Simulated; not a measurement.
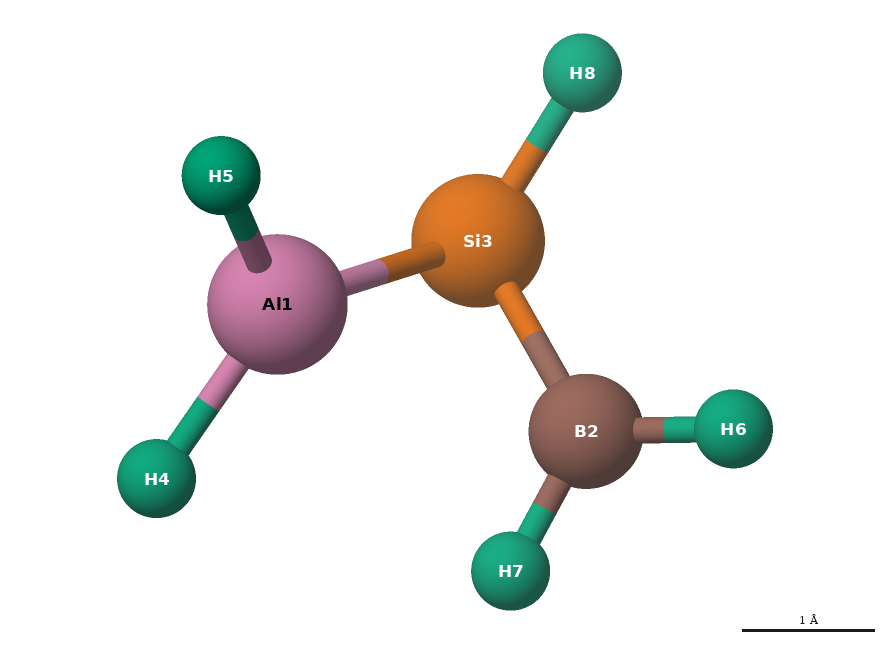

Orthographic view with a scale bar. State: charge −1, singlet. The computed structure is the end point of a PBE0-D4/def2-TZVPD optimisation. No frequency run is at hand to confirm it as a minimum.

Reconstruct the coordinates (Å) as seen: x to the right, y up, z towards the viewer, origin at the mean of the atomic positions.

```xyz
8
AlBH5Si
Al  -1.26   0.25   0.46
B    1.09  -0.71  -0.29
Si   0.27   0.74  -1.25
H   -2.18  -1.07   0.45
H   -1.69   1.24   1.69
H    2.21  -0.69   0.17
H    0.51  -1.77  -0.18
H    1.06   2.02  -1.04
```

The PBE0-D4/def2-TZVPD run behind this (8 atoms in its input) took 82 s of wall time on 2 threads of Arm Neoverse V2. The host was shared with other jobs. The program was a development build.
